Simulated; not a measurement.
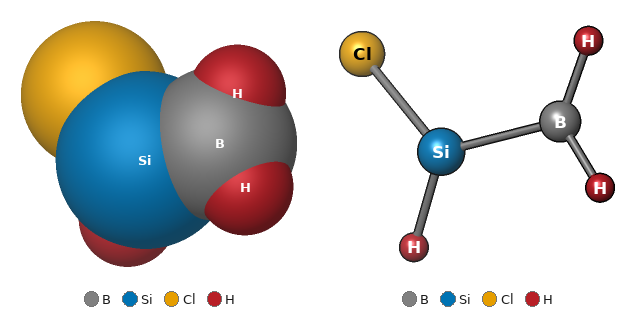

Source: calculation with the program.

The same structure drawn twice, from different directions.

State: charge −1, singlet.

What is the molecular formula?

BClH3Si(-), 6 atoms: 1 boron, 1 chlorine, 3 hydrogen and 1 silicon.

How many sets of symmetry-equivalent atoms are there?

6: 1 B, 1 Si, 1 Cl, 1 H, 1 H, 1 H.

Give the symmetry (Schoenflies symbol).

C1.

Count the bonded pairs by element.

2 B–H, 1 B–Si, 1 Cl–Si, 1 Si–H. Sticks follow a distance rule.

The PBE0-D4/def2-TZVPD run behind this (6 atoms in its input) needed 22 s on 2 threads of Arm Neoverse V2. The host was shared, so the time is rough. The program was a development build.
